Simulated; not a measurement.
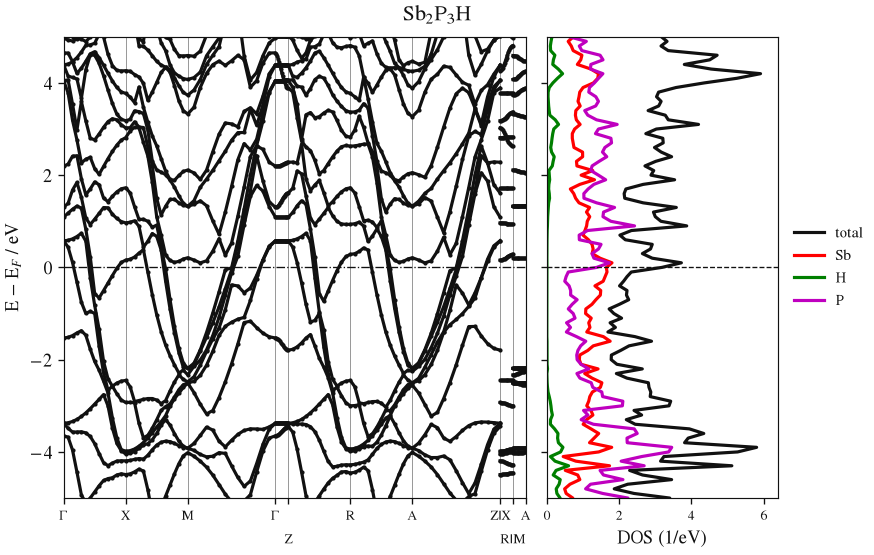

Band structure and density of states. Energies are counted from the Fermi level. The partial curves are projected on Löwdin-orthogonalised atomic shells.

Input of the run:

```
crystal:
  lattice:
    - [3.1377233, 0.0, 0.0]
    - [0.0, 3.1377233, 0.0]
    - [0.0, 0.0, 15.135615593]
  atoms:
    - { symbol: Sb, position: [0.5, 0.5, 0.3692887881] }
    - { symbol: Sb, position: [0.5, 0.5, 0.6307112119] }
    - { symbol: H, position: [0.5, 0.5, 0.5] }
    - { symbol: P, position: [0.0, 0.5, 0.0992983243] }
    - { symbol: P, position: [0.5, 0.0, 0.9007016757] }
    - { symbol: P, position: [0.0, 0.0, 0.0] }
basis:
  ecutwfc: 420
kpoints:
  mp_grid: { grid: [12, 12, 4] }
  band_path:
    path:
      - [[0.0, 0.0, 0.0], [0.0, 0.5, 0.0], [0.5, 0.5, 0.0], [0.0, 0.0, 0.0], [0.0, 0.0, 0.5], [0.0, 0.5, 0.5], [0.5, 0.5, 0.5], [0.0, 0.0, 0.5]]
      - [[0.0, 0.5, 0.0], [0.0, 0.5, 0.5]]
      - [[0.5, 0.5, 0.0], [0.5, 0.5, 0.5]]
    npoints: 14
hamiltonian:
  xc: pbe
scf:
  occupations: { method: gaussian, width: 0.1 }
  n_extra_bands: 15
output:
  forces: true
  stress: true
  eigenvalues: true
  populations: true
  dos: { projected: true, de: 0.02, nscf_kmesh: { grid: [15, 15, 5] } }
  bader: true
  write_density: true
  write_potential: true
  elf: true
  volumetric_format: npy
```

Run as:
```bash
dft run input.yaml --threads 1 --pin off --max-ram 2560MiB --backend cpu --events-out ev --progress --plain --runs-dir out
```

Metal, semiconductor or insulator?

A metal: 5 bands cross the Fermi level along this path.

What is the density of states at the Fermi level?

The density of states at the Fermi level is about 2.9 per eV and cell (mean within 0.25 eV), or 0.48 per atom.

On which lines of the path do bands cross the Fermi level?

Bands cross the Fermi level on Γ–X, X–M, M–Γ, Z–R, R–A and A–Z, and not on Γ–Z, X–R and M–A.

Which levels at Z lie nearest to the Fermi level?

At Z the nearest levels lie 1.79 eV below and 0.58 eV above the Fermi level.

The structure is an invented one, so it need not be a known or stable phase.

Time and hardware: the PBE single point behind this (6 atoms in its input) took 5.6 min (wall time) on one thread of Arm Neoverse N1, with a peak memory of 0.72 GiB. The host was shared with other jobs. The program was a development build.
